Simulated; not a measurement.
**FH2SSi (doublet): density, localisation and related maps**

Input file:

```
crystal:
  periodic: [false, false, false]
  atoms:
    - { symbol: F, position_ang: [-1.3976, -0.0754, 0.9355] }
    - { symbol: Si, position_ang: [-0.7466, -0.164, -0.5129] }
    - { symbol: S, position_ang: [0.9821, 1.0678, -0.4902] }
    - { symbol: H, position_ang: [-0.2277, -1.5566, -0.6851] }
    - { symbol: H, position_ang: [0.76172, 1.65006, -1.68859] }
magnetization:
  spin_polarized: true
  initial_magnetization: 1
basis:
  gaussian: { orbitals: "6-31G*" }
hamiltonian:
  xc: lda
relax:
  f_tol: 0.015
  max_steps: 40
output:
  orbitals: {}
```

Launched as:

```sh
dft run input.yaml --threads 1 --pin off --max-ram 2048MiB --backend cpu --events-out ev --progress --plain --runs-dir out
```

The fields are those of the relaxed geometry.

Theory: UKS LDA/6-31G*.

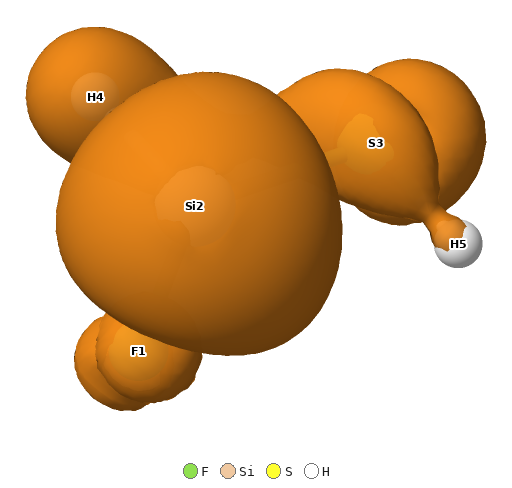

Figure 1. Isosurfaces of the spin density at +0.015 (orange) and −0.015 e/Å³ (purple), seen across its widest extent.

Which atoms carry the spin?

The unpaired spin (1 electron) lies mostly on Si2 (about 0.7), S3 (about 0.2), F1 (about 0.1) and H4 (about 0.1), in electrons by Hirshfeld's partition. Only one sign reaches the isovalue.

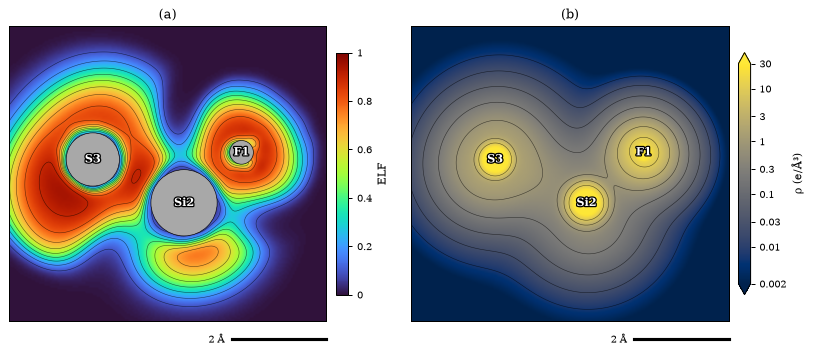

Figure 2. (a) ELF; (b) electron density on the plane of atoms F1, Si2 and S3. Grey discs cover the atomic cores in the ELF map.

Describe what can be read from this map.

Atoms in the plane: F, Si and S. Si–F (1.62 Å): ρ at the midpoint is about 1.1 e/Å³; the ELF peaks at about 0.80 in the valence shell of F, 0.5 Å from its nucleus, and is about 0.45 at the midpoint. Si–S (2.13 Å): ρ is about 0.81 e/Å³ halfway; the ELF peaks at about 0.90 between the atoms: a covalent bond. The ELF also peaks beside S3 and F1, away from the bonds: non-bonding electrons, paired or unpaired.

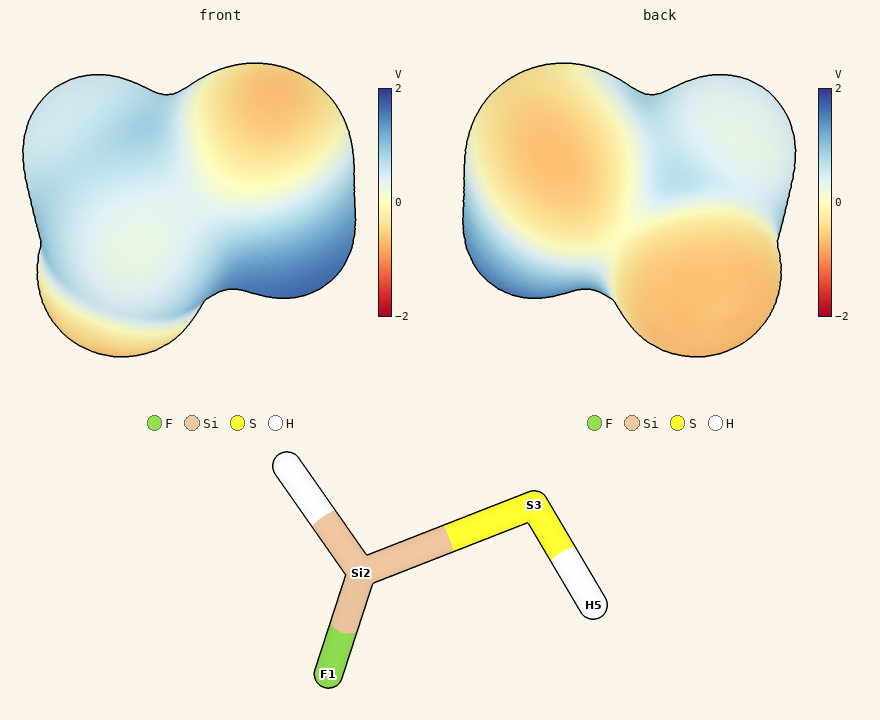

Figure 3. The molecular electrostatic potential painted on the density surface at 0.002 e/bohr³, seen from the front and from behind; red is negative and blue positive. The bare structure is drawn below in the same view.

Which sites attract a positive test charge, and which a negative one?

A positive charge is drawn to the negative regions and a negative charge to the positive ones. The most negative region (about −0.7 V, or −16 kcal/mol for a unit charge) lies over F1 and S3, the most positive (about +1.6 V, or +37 kcal/mol for a unit charge) over H5.

Time and hardware: the LDA/6-31G* relaxation behind this (5 atoms in its input) took 18 s on one thread of Intel Xeon Platinum 8375C (Ice Lake), with a peak memory of 0.14 GiB. The host was shared, so the time is rough. The program was a development build.
